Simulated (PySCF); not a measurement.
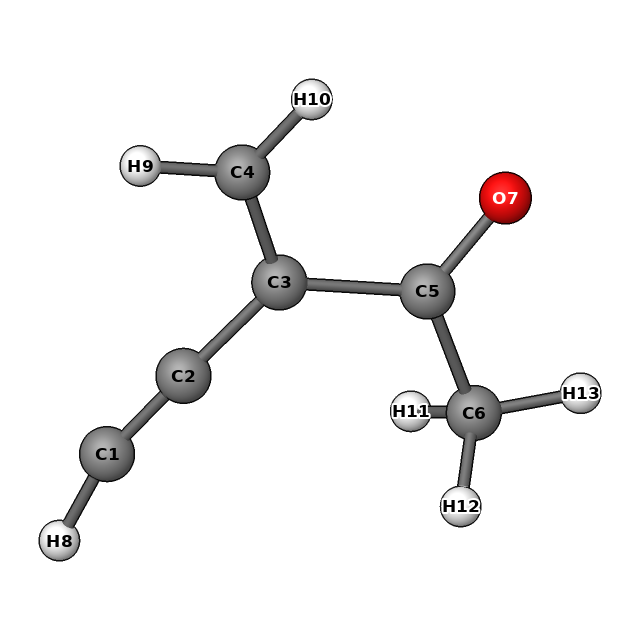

The questions are on isotropic NMR shieldings of the H atoms. Geometry: a distorted geometry made from a computed GFN2-xTB structure, not a minimum. Method: GIAO PBE0/pcSseg-1 NMR shielding, non-relativistic, gas phase (PySCF 2.14.0).

List the isotropic NMR shieldings of the H atoms.

| atom | σ (ppm) |
| --- | --- |
| H8 | 27.71 |
| H9 | 25.47 |
| H10 | 23.59 |
| H11 | 29.02 |
| H12 | 28.40 |
| H13 | 28.56 |

Run time: the PBE0/pcSseg-1 NMR shielding run behind this (13 atoms in its input) took 26 s of wall time on one thread (processor not recorded).
